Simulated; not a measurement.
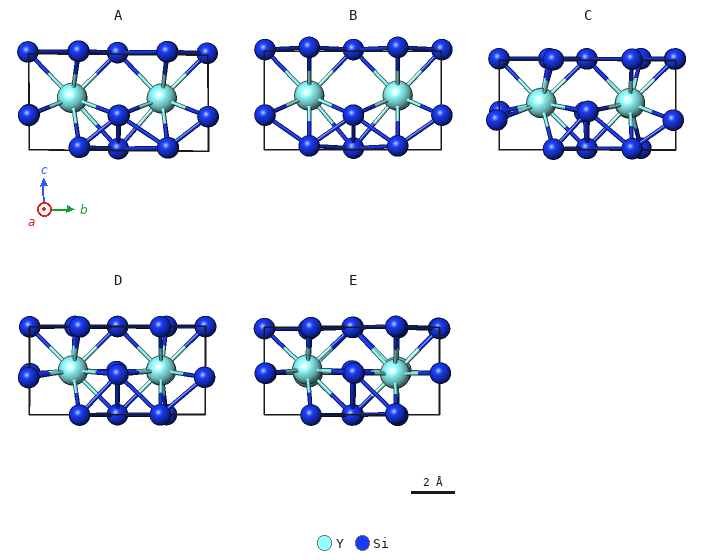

5 geometries from one relaxation of solid YSi$_{3}$ (built on the AuCu3 type) (coarse preliminary run), in shuffled order. A ball-and-stick model of the cell of the calculation (origin shifted), seen along the a axis.

Case: atoms moved at random (sigma 0.05 Å), then relaxed.

Level of theory: DFT PBE, scalar-relativistic, plane waves, PAW. Set-up: plane-wave cutoff 420 eV; k-point mesh 3 × 3 × 6; occupations gaussian; smearing width 0.05 eV; no spin polarisation; cell and atoms relaxed; force threshold 0.02 eV/Å; at most 80 steps.

> Put them in the order of the run, from the start to the converged end.

E, D, C, A, B. They are steps 0, 2, 4, 8, 15, at +114 meV per atom, +77.8 meV per atom, +54.3 meV per atom, +13.6 meV per atom relative to the last. The energy falls by 114 meV per atom in 12 accepted moves (15 points after the start). The largest force component goes from 1 to 0.0088 eV/Å. Pressure: 1.20 GPa at the start and 0.02 GPa at the end. The line search rejected the trial steps at points 6, 12 of the run. At 1 point the geometry stayed and the basis and grid were re-selected for the new cell (energy shift of 0.8 meV per atom at most each time). The largest move relative to the cell is that of a Si atom, 0.69 Å along −c. By element the largest moves are Si 0.69 Å, Y 0.39 Å. Cell: a 8.273 → 7.656 Å (−7.5 %), b 8.273 → 8.358 Å (+1.0 %), c 4.137 → 4.656 Å (+12.5 %). Volume +5.2 %. Some distances before and after: Si–Si 2.842 → 3.822 Å, Si–Si 2.892 → 3.827 Å, Si–Si 2.960 → 3.825 Å, Si–Si 3.054 → 3.822 Å. Among the angles between lasting bonds that change: Y–Si–Y 178.8° → 143.7°, Y–Si–Y 178.1° → 143.7°, Y–Si–Y 177.1° → 143.8°. The space group (tolerance 0.01 Å) goes from P1 (No. 1) to Pmm2 (No. 25).

Run time: the PBE cell relaxation behind this (16 atoms in its input) needed 9.3 min of wall time on 2 threads of Arm Neoverse V1, with a peak memory of 0.7 GiB. The command was `dft run input.yaml --threads 2 --pin off --max-ram 2662MiB --backend cpu --events-out ev --progress --plain --runs-dir out`. The host was shared with other jobs. The program was a development build.
